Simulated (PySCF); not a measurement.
**Run report: C$_{2}$H$_{2}$F$_{2}$, geometry relaxation**

The run: geometry relaxation of C$_{2}$H$_{2}$F$_{2}$ (vinylidene fluoride), SMILES C=C(F)F. Method and program: PBE0-D3(BJ)/def2-SVP geometry optimisation, gas phase (PySCF 2.14.0).

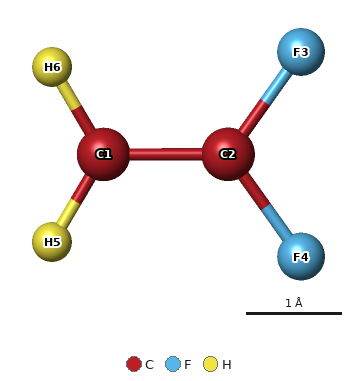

*The input geometry (ball-and-stick view, seen at a tilt; atoms are numbered from 1 in the order of the input).*

Bond lengths as drawn: C–C 1.31 Å, C–F 1.33 Å and C–H 1.07 Å.

Summary

| quantity | value |
| --- | --- |
| outcome | converged |
| total energy | −276.577126 hartree |
| dipole moment | 1.03 D |
| point group | C2v |
| hardware | 1 CPU thread, shared host |
| wall time | 8.4 s |
| peak memory | 0.3 GiB |

Input
```
{"job": {"xc": "PBE0", "basis": "def2-SVP", "d3": "d3bj", "grid": 1, "kind": "geom"}, "charge": 0, "multiplicity": 1}
C      0.724629    -0.090670    -0.057545
C     -0.573983     0.073621     0.032749
F     -1.467747    -0.903451     0.103415
F     -1.199537     1.242179     0.067715
H      1.376849     0.758846    -0.111125
H      1.146034    -1.076546    -0.078359
```

The first line tells a small driver script what to run in PySCF; the rest is the geometry in Å.

Run as:
```bash
OMP_NUM_THREADS=1 python <driver script> task.json out
```

Output
```
step   0  E = -276.57616339  max force = 0.029748
step   1  E = -276.57362003  max force = 0.017218
step   2  E = -276.57601100  max force = 0.014686
step   3  E = -276.57670699  max force = 0.008202
step   4  E = -276.57709833  max force = 0.002275
step   5  E = -276.57712403  max force = 0.000548
step   6  E = -276.57712614  max force = 0.000129
optimisation converged
```

Trajectory as extended XYZ (Å, eV, eV/Å), 7 frames, from step=0 to step=6
```
6
Properties=species:S:1:pos:R:3:forces:R:3 step=0 energy=-7526.02075
C     0.7246   -0.0907   -0.0575    0.1595  -0.0255  -0.0113
C    -0.5740    0.0736    0.0328   -1.5297   0.1838   0.1083
F    -1.4678   -0.9034    0.1034    0.5275   0.5080  -0.0434
F    -1.1995    1.2422    0.0677    0.3820  -0.6014  -0.0221
H     1.3768    0.7589   -0.1111    0.3018   0.5428  -0.0238
H     1.1460   -1.0765   -0.0784    0.1589  -0.6077  -0.0078
6
Properties=species:S:1:pos:R:3:forces:R:3 step=1 energy=-7525.95154
C     0.6205   -0.3876   -0.0492   -0.0454  -0.3053  -0.0012
C    -0.5478    0.2304    0.0286    0.8080   0.8854  -0.0344
F    -1.7636   -0.2168    0.0822   -0.0888  -0.4161  -0.0008
F    -0.5448    1.5503    0.0576   -0.5582   0.1240   0.0273
H     1.4729    0.2929   -0.0897    0.0591  -0.2278   0.0145
H     0.7686   -1.4636   -0.0731   -0.1746  -0.0602  -0.0053
6
Properties=species:S:1:pos:R:3:forces:R:3 step=2 energy=-7526.01660
C     0.6212   -0.3758   -0.0490    0.1194   0.1470  -0.0022
C    -0.5361    0.2653    0.0286    0.7552   0.3629  -0.0458
F    -1.7208   -0.2644    0.0784   -0.3329   0.0010   0.0293
F    -0.5906    1.5852    0.0607   -0.3912  -0.3490   0.0086
H     1.5108    0.2531   -0.0920    0.0448  -0.1207   0.0152
H     0.7213   -1.4578   -0.0704   -0.1953  -0.0412  -0.0051
6
Properties=species:S:1:pos:R:3:forces:R:3 step=3 energy=-7526.03554
C     0.6443   -0.3381   -0.0512   -0.0321  -0.3016  -0.0021
C    -0.5225    0.2850    0.0269    0.2281   0.4217   0.0071
F    -1.6947   -0.2888    0.0859   -0.0464  -0.2226  -0.0171
F    -0.6771    1.5890    0.0596    0.0962  -0.0437   0.0047
H     1.5990    0.1841   -0.0912   -0.1745   0.2167   0.0011
H     0.6568   -1.4256   -0.0737   -0.0713  -0.0705   0.0064
6
Properties=species:S:1:pos:R:3:forces:R:3 step=4 energy=-7526.04619
C     0.6402   -0.3538   -0.0510    0.1170   0.0249  -0.0051
C    -0.5135    0.2887    0.0274   -0.0863   0.0030   0.0049
F    -1.6860   -0.2912    0.0849   -0.0949  -0.0308  -0.0032
F    -0.6599    1.5912    0.0591    0.0800  -0.0394   0.0073
H     1.5678    0.2134   -0.0906    0.0159   0.0033  -0.0092
H     0.6572   -1.4426   -0.0735   -0.0316   0.0390   0.0053
6
Properties=species:S:1:pos:R:3:forces:R:3 step=5 energy=-7526.04689
C     0.6407   -0.3527   -0.0502    0.0282  -0.0056  -0.0039
C    -0.5162    0.2858    0.0279    0.0054   0.0120  -0.0068
F    -1.6911   -0.2918    0.0823   -0.0037   0.0204   0.0023
F    -0.6530    1.5892    0.0606   -0.0112  -0.0274   0.0080
H     1.5679    0.2156   -0.0931   -0.0065   0.0037   0.0031
H     0.6575   -1.4405   -0.0712   -0.0121  -0.0031  -0.0025
6
Properties=species:S:1:pos:R:3:forces:R:3 step=6 energy=-7526.04694
C     0.6414   -0.3528   -0.0503    0.0016  -0.0015  -0.0047
C    -0.5157    0.2858    0.0273   -0.0010   0.0032   0.0038
F    -1.6910   -0.2911    0.0833    0.0007   0.0017  -0.0044
F    -0.6540    1.5886    0.0601    0.0045  -0.0033   0.0066
H     1.5684    0.2158   -0.0922   -0.0017   0.0012  -0.0006
H     0.6566   -1.4407   -0.0719   -0.0041  -0.0013  -0.0007
```

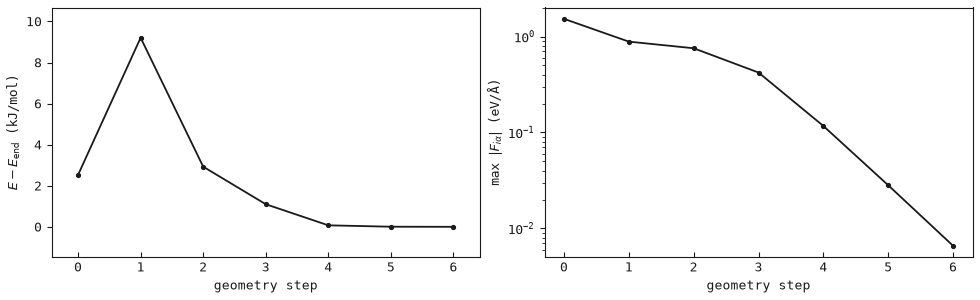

*Progress of the relaxation, step by step (steps are counted from 0).*

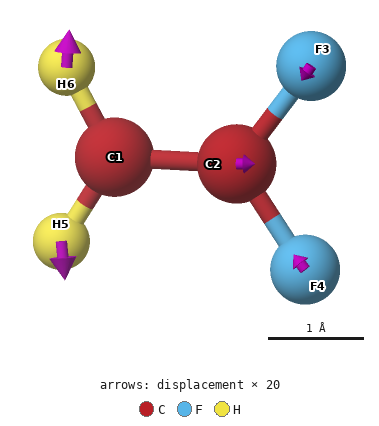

*The starting structure with the displacements as pink arrows, magnified 20 times (ball-and-stick view, seen at a tilt). The two geometries are laid on each other by the best rigid fit.*

The atom that moves furthest after the best rigid fit is H5 (0.021 Å). By element the largest moves are H 0.021 Å, F 0.010 Å, C 0.010 Å. Among the contacts that change: C1–H5 1.072 → 1.088 Å, C2–F3 1.326 → 1.310 Å, C1–C2 1.312 → 1.324 Å. The energy falls by 2.53 kJ/mol in 6 geometry steps. Largest force component: 1.5 eV/Å at the start, 0.0066 eV/Å at the end. (Atoms are counted from 1 in the order of the input.)

Hardware used: one thread of Intel Xeon 6975P-C. The machine was shared with other jobs.
